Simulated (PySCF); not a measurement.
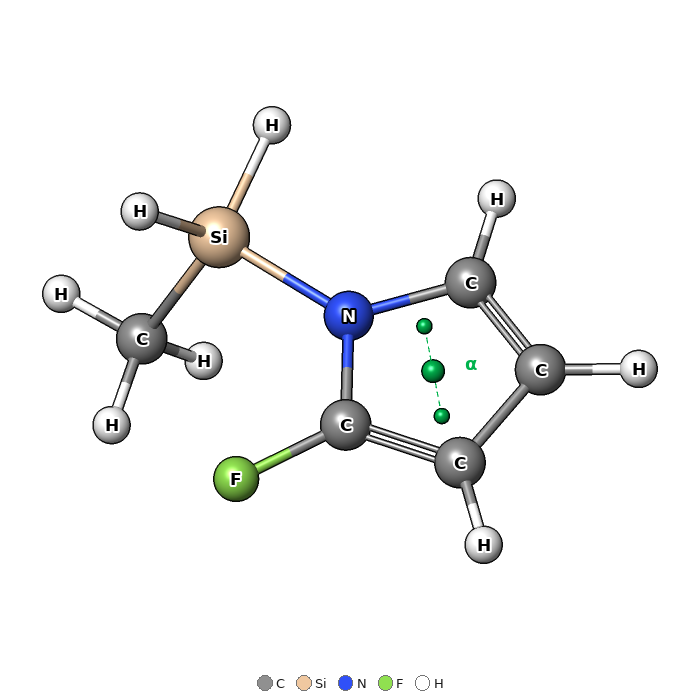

The small points mark where nucleus-independent chemical shifts (NICS) were computed: at the centre of each lettered ring and 1 Å above and below it. Computed geometry: GFN2-xTB optimisation. No frequency run is at hand to confirm it as a minimum. Properties computed with GIAO PBE0/pcSseg-1 NMR shielding, non-relativistic, gas phase (PySCF 2.14.0).

Give NICS(0), NICS(1) and the out-of-plane component NICS(1)zz for each ring (means of the two sides).

```json
{"ring": "α", "members": "C4N", "NICS(0)": "−14.1", "NICS(1)": "−10.1", "NICS(1)zz": "−26.1"}
```

Values in ppm.

**What do the values say about the ring currents?**

Ring α: diatropic, as in an aromatic ring. NICS is one index among several.

The geometry is semi-empirical. Around Si such bond lengths and angles can be off by a tenth of an ångström or more and by several degrees, and values that hang on the shape move with them.

Time and hardware: the PBE0/pcSseg-1 NMR shielding run behind this (16 atoms in its input) needed 25 s (wall time) on one thread of Arm Neoverse V1, with a peak memory of 0.83 GiB. The host was shared with other jobs.
